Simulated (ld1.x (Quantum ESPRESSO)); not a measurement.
# Ce: variants of one TM potential

One potential is built and tested. Then one design choice at a time is changed, to learn what it costs or gains.

Program: ld1.x (Quantum ESPRESSO) 7.5. Reference atom: BLYP, fully relativistic, spherical and spin-unpolarised. All values are calculated.

3 further runs of the same task are left out: 3 that didn't finish.

## Step 1: Starting point

The settings as typed:

* element: cerium (Ce, Z = 58)
* type: norm-conserving Troullier–Martins (Kleinman–Bylander form)
* frozen core: [Kr] 4d10
* valence charge: 12
* reference configuration: 4f1 5s2 5p6 5d1 6s2 6p0
* partial waves: 5s (bound): rc 2.70 bohr; 5p (bound): rc 2.10 bohr; 5d (bound): rc 3.05 bohr; 4f (bound): rc 1.30 bohr
* occupied shells without a wave: 6s
* local potential: all-electron potential smoothed inside 2.70 bohr (lloc = -1)
* core correction: a·sin(br)/r model core inside 0.95 bohr

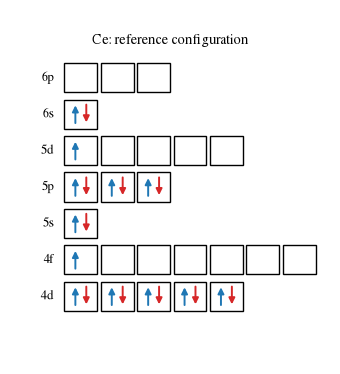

The outer shells as boxes. The arrows follow Hund's rule for the drawing; the calculation itself is spin-unpolarised.

The nodes and maxima of the atom's own shells, from an earlier all-electron run, set the scale for the radii.

All-electron outer shells of the reference configuration (BLYP, scalar-relativistic, ld1.x):

```csv
shell,level (eV),outermost node (bohr),outermost maximum (bohr)
4p,-210.67,0.33,0.62
4d,-110.18,0.31,0.66
5s,-40.36,0.75,1.37
5p,-22.97,0.81,1.55
4f,-5.15,–,0.71
6s,-3.59,1.82,3.72
5d,-2.87,0.92,2.18
6p,-1.20,2.16,4.96
```

## Step 2: Generation of the first potential

File Ce.in:

```
 &input
   title='Ce', zed=58., rel=2, dft='BLYP', iswitch=3,
   config='[Xe] 4f1 5d1 6s2 6p0', rel_dist='average',
   nld=7, rlderiv=3.30, eminld=-5.0, emaxld=5.0, deld=0.02
 /
 &inputp
   pseudotype=2, tm=.true., lloc=-1, rcloc=2.70,
   nlcc=.true., rcore=0.95,
   file_pseudopw='Ce.UPF', file_wfcaegen='ae.wfc', file_wfcncgen='nc.wfc', file_beta='beta', file_chi='chi'
 /
4
5S  1  0   2.00   0.00  2.70  2.70  0.0
5P  2  1   6.00   0.00  2.10  2.10  0.0
5D  3  2   1.00   0.00  3.05  3.05  0.0
4F  4  3   1.00   0.00  1.30  1.30  0.0
 &test
   configts(1)='4f1 5s2 5p6 5d1 6s2 6p0'
 /
```

Started as:

```sh
$ ld1.x < Ce.in > Ce.out
```

Output in Ce.out (without the banner and most projector matrices):

```text
     Program LD1 v.7.5
     --------------------------- All-electron run ----------------------------

     Ce
     dirac relativistic calculation

     atomic number is 58.00
     dft =BLYP   lsd =0 sic =0 latt =0  beta=0.20 tr2=1.0E-14
     Exchange-correlation= BLYP
                           (   1   3   1   3   0   0   0)
     mesh =1255 r(mesh) = 100.94310 a.u. xmin = -7.00 dx = 0.01250
     1 Ry =  13.60569312 eV, c = 137.03599908

     n l j   nl                  e(Ry)          e(Ha)          e(eV)
     Spin orbit split results
     1 0 0.5 1S 1( 2.00)     -2957.6669     -1478.8335    -40241.1086
     2 0 0.5 2S 1( 2.00)      -473.3528      -236.6764     -6440.2923
     2 1 0.5 2P 1( 2.00)      -446.9253      -223.4626     -6080.7278
     2 1 1.5 2P 1( 4.00)      -414.0867      -207.0433     -5633.9359
     3 0 0.5 3S 1( 2.00)      -101.8968       -50.9484     -1386.3762
     3 1 0.5 3P 1( 2.00)       -90.7072       -45.3536     -1234.1339
     3 1 1.5 3P 1( 4.00)       -84.2555       -42.1278     -1146.3547
     4 0 0.5 4S 1( 2.00)       -20.5926       -10.2963      -280.1770
     4 1 0.5 4P 1( 2.00)       -16.4384        -8.2192      -223.6562
     4 1 1.5 4P 1( 4.00)       -15.0503        -7.5252      -204.7703
     3 2 1.5 3D 1( 4.00)       -64.6883       -32.3441      -880.1290
     3 2 2.5 3D 1( 6.00)       -63.3027       -31.6513      -861.2769
     5 0 0.5 5S 1( 2.00)        -2.9628        -1.4814       -40.3108
     5 1 0.5 5P 1( 2.00)        -1.8288        -0.9144       -24.8818
     5 1 1.5 5P 1( 4.00)        -1.6258        -0.8129       -22.1198
     4 2 1.5 4D 1( 4.00)        -8.2319        -4.1159      -112.0002
     4 2 2.5 4D 1( 6.00)        -7.9888        -3.9944      -108.6932
     4 3 2.5 4F 1( 0.43)        -0.3922        -0.1961        -5.3360
     4 3 3.5 4F 1( 0.57)        -0.3678        -0.1839        -5.0042
     5 2 1.5 5D 1( 0.40)        -0.2198        -0.1099        -2.9904
     5 2 2.5 5D 1( 0.60)        -0.2051        -0.1025        -2.7902
     6 0 0.5 6S 1( 2.00)        -0.2638        -0.1319        -3.5890
     6 1 0.5 6P 1( 0.00)        -0.0973        -0.0486        -1.3237
     6 1 1.5 6P 1( 0.00)        -0.0844        -0.0422        -1.1486
     Averaged results
     1 0     1S 1( 2.00)     -2957.6669     -1478.8335    -40241.1086
     2 0     2S 1( 2.00)      -473.3528      -236.6764     -6440.2923
     2 1     2P 1( 6.00)      -425.0329      -212.5164     -5782.8666
     3 0     3S 1( 2.00)      -101.8968       -50.9484     -1386.3762
     3 1     3P 1( 6.00)       -86.4061       -43.2030     -1175.6144
     4 0     4S 1( 2.00)       -20.5926       -10.2963      -280.1770
     4 1     4P 1( 6.00)       -15.5130        -7.7565      -211.0656
     3 2     3D 1(10.00)       -63.8569       -31.9285      -868.8178
     5 0     5S 1( 2.00)        -2.9628        -1.4814       -40.3108
     5 1     5P 1( 6.00)        -1.6934        -0.8467       -23.0405
     4 2     4D 1(10.00)        -8.0860        -4.0430      -110.0160
     4 3     4F 1( 1.00)        -0.3783        -0.1891        -5.1464
     5 2     5D 1( 1.00)        -0.2110        -0.1055        -2.8703
     6 0     6S 1( 2.00)        -0.2638        -0.1319        -3.5890
     6 1     6P 1( 0.00)        -0.0887        -0.0444        -1.2070

     final scf error:  3.0E-15 reached in  27 iterations

     Etot =  -17731.875289 Ry,   -8865.937644 Ha, -241254.453673 eV

     Ekin =   19026.294653 Ry,    9513.147327 Ha,  258865.926318 eV
     Encl =  -43190.656875 Ry,  -21595.328437 Ha, -587638.823217 eV
     Eh   =    6854.099015 Ry,    3427.049508 Ha,   93254.767833 eV
     Exc  =    -421.612082 Ry,    -210.806041 Ha,   -5736.324607 eV

     normalization and overlap integrals

     s(1S/1S) =  1.000000  <r> =   0.0246  <r2> =    0.0008  r(max) =   0.0158
     s(2S/2S) =  1.000000  <r> =   0.1047  <r2> =    0.0130  r(max) =   0.0887
     s(2P/2P) =  1.000000  <r> =   0.0879  <r2> =    0.0095  r(max) =   0.0682
     s(2P/2P) =  1.000000  <r> =   0.0941  <r2> =    0.0108  r(max) =   0.0735
     s(3S/3S) =  1.000000  <r> =   0.2783  <r2> =    0.0886  r(max) =   0.2534
     s(3P/3P) =  1.000000  <r> =   0.2681  <r2> =    0.0835  r(max) =   0.2410
     s(3P/3P) =  1.000000  <r> =   0.2803  <r2> =    0.0911  r(max) =   0.2534
     s(4S/4S) =  1.000000  <r> =   0.6373  <r2> =    0.4584  r(max) =   0.5928
     s(4P/4P) =  1.000000  <r> =   0.6561  <r2> =    0.4897  r(max) =   0.6002
     s(4P/4P) =  1.000000  <r> =   0.6835  <r2> =    0.5311  r(max) =   0.6232
     s(3D/3D) =  1.000000  <r> =   0.2514  <r2> =    0.0746  r(max) =   0.2023
     s(3D/3D) =  1.000000  <r> =   0.2552  <r2> =    0.0767  r(max) =   0.2074
     s(5S/5S) =  1.000000  <r> =   1.5171  <r2> =    2.5866  r(max) =   1.3697
     s(5P/5P) =  1.000000  <r> =   1.7048  <r2> =    3.2954  r(max) =   1.4949
     s(5P/5P) =  1.000000  <r> =   1.7885  <r2> =    3.6297  r(max) =   1.5715
     s(4D/4D) =  1.000000  <r> =   0.7390  <r2> =    0.6334  r(max) =   0.6470
     s(4D/4D) =  1.000000  <r> =   0.7487  <r2> =    0.6501  r(max) =   0.6551
     s(4F/4F) =  1.000000  <r> =   1.0996  <r2> =    1.6100  r(max) =   0.7061
     s(4F/4F) =  1.000000  <r> =   1.1123  <r2> =    1.6525  r(max) =   0.7150
     s(5D/5D) =  1.000000  <r> =   2.9226  <r2> =   10.3424  r(max) =   2.1480
     s(5D/5D) =  1.000000  <r> =   2.9955  <r2> =   10.8859  r(max) =   2.2024
     s(6S/6S) =  1.000000  <r> =   4.3468  <r2> =   21.4588  r(max) =   3.7231
     s(6P/6P) =  1.000000  <r> =   5.8583  <r2> =   39.6494  r(max) =   4.7806
     s(6P/6P) =  1.000000  <r> =   6.1996  <r2> =   44.4331  r(max) =   5.0257

     ------------------------ End of All-electron run ------------------------

     --------------------- Generating NC pseudopotential ---------------------

      Generating local potential from pseudized AE potential:
      Matching radius rcloc =   2.7000

      Local pseudo, rcloc= 2.690 Estimated cut-off energy=     3.44 Ry

      Computing core charge for nlcc:

       r > 0.95 : true rho core
       r < 0.95 : rho core = a sin(br)/r    a=  30.38  b=   2.76

      Integrated core pseudo-charge :  16.02

     Fully relativistic calculation: |psi|^2

     Wfc 5S LC norm =  0.99978880 SC norm =  0.00021117 missing  0.00000003

     Wfc 5P LC norm =  0.99983201 SC norm =  0.00016793 missing  0.00000006

     Wfc 5P LC norm =  0.99984637 SC norm =  0.00015338 missing  0.00000025

     Wfc 5D LC norm =  0.99993919 SC norm =  0.00006078 missing  0.00000003

     Wfc 5D LC norm =  0.99994197 SC norm =  0.00005493 missing  0.00000310

     Wfc 4F LC norm =  0.99965817 SC norm =  0.00034183 missing  0.00000000

     Wfc 4F LC norm =  0.99966337 SC norm =  0.00033644 missing  0.00000018

      Wfc   5S  rcut= 2.690  Using Troullier-Martins method

      Wfc   5P  rcut= 2.095  Using Troullier-Martins method

      Wfc   5P  rcut= 2.095  Using Troullier-Martins method

      Wfc   5D  rcut= 3.048  Using Troullier-Martins method

      Wfc   5D  rcut= 3.048  Using Troullier-Martins method

      Wfc   4F  rcut= 1.303  Using Troullier-Martins method

      Wfc   4F  rcut= 1.303  Using Troullier-Martins method

     ------------------- End of pseudopotential generation -------------------

     [... the all-electron block is printed once more ...]


     Computing logarithmic derivative in   3.30629
     Computing logarithmic derivative in   3.30629
     Computing the partial wave expansion
     R is outside the sphere for l=    0 j= 0.50
     R is outside the sphere for l=    1 j= 0.50
     R is outside the sphere for l=    1 j= 1.50
     R is outside the sphere for l=    2 j= 1.50
     R is outside the sphere for l=    2 j= 2.50
     R is outside the sphere for l=    3 j= 2.50
     R is outside the sphere for l=    3 j= 3.50

     ---------------------- Testing the pseudopotential ----------------------

     Ce
     dirac relativistic calculation

     atomic number is 58.00   valence charge is 12.00
     dft =BLYP   lsd =0 sic =0 latt =0  beta=0.20 tr2=1.0E-14
     mesh =1255 r(mesh) = 100.94310 xmin = -7.00 dx = 0.01250

     n l  j  nl             e AE (Ry)       e PS (Ry)    De AE-PS (Ry)
     4 3 2.5 4F   1( 0.43)       -0.39219       -0.39211       -0.00008
     4 3 3.5 4F   1( 0.57)       -0.36780       -0.36782        0.00001
     1 0 0.5 5S   1( 2.00)       -2.96279       -2.96279       -0.00000
     2 1 0.5 5P   1( 2.00)       -1.82878       -1.82878        0.00000
     2 1 1.5 5P   1( 4.00)       -1.62578       -1.62578        0.00001
     3 2 1.5 5D   1( 0.40)       -0.21979       -0.21979       -0.00000
     3 2 2.5 5D   1( 0.60)       -0.20508       -0.20508        0.00000
     2 0 0.5 6S   1( 2.00)       -0.26379       -0.23350       -0.03029  !
     3 1 0.5 6P   1( 0.00)       -0.09729       -0.10410        0.00680  !
     3 1 1.5 6P   1( 0.00)       -0.08442       -0.10975        0.02533  !

     eps = 8.8E-15  iter = 23

     Etot =  -17731.875289 Ry,   -8865.937644 Ha, -241254.453673 eV
     Etotps =  -108.915345 Ry,     -54.457672 Ha,   -1481.868758 eV

     Ekin =      35.902019 Ry,      17.951010 Ha,     488.471855 eV
     Encl =    -145.776842 Ry,     -72.888421 Ha,   -1983.394981 eV
     Ehrt =      62.264334 Ry,      31.132167 Ha,     847.149417 eV
     Ecxc =     -44.546001 Ry,     -22.273000 Ha,    -606.079213 eV
     (Ecc =     -31.297929 Ry,     -15.648965 Ha,    -425.830021 eV)
     Epseu=     -16.758855 Ry,      -8.379427 Ha,    -228.015836 eV

     ---------------------- End of pseudopotential test ----------------------
```

Wall time 2.6 s (1 thread, shared host). (Generation and the later configuration tests together.)

(Part 1 of 3 ends here.)
